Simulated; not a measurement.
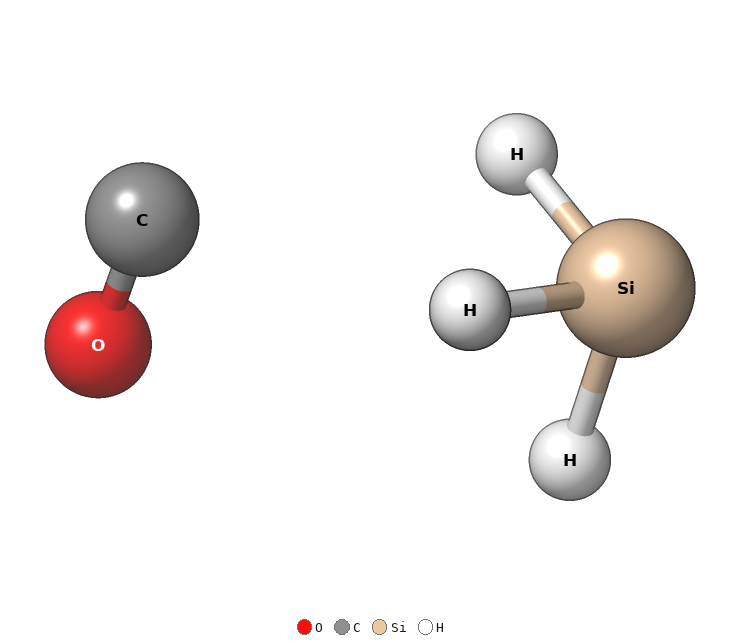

Charge −1, singlet. Computed geometry: PBE0-D4/def2-TZVPD optimisation. No frequency run is at hand to confirm it as a minimum. Properties computed with RKS PBE0-D4/def2-TZVPPD.

Estimate the HOMO energy (Kohn–Sham orbital).

−0.01 eV.

The PBE0-D4/def2-TZVPPD run behind this (6 atoms in its input) took 1.7 s of wall time on 2 threads of Arm Neoverse V2. The host was shared, so the time is rough. The program was a development build.
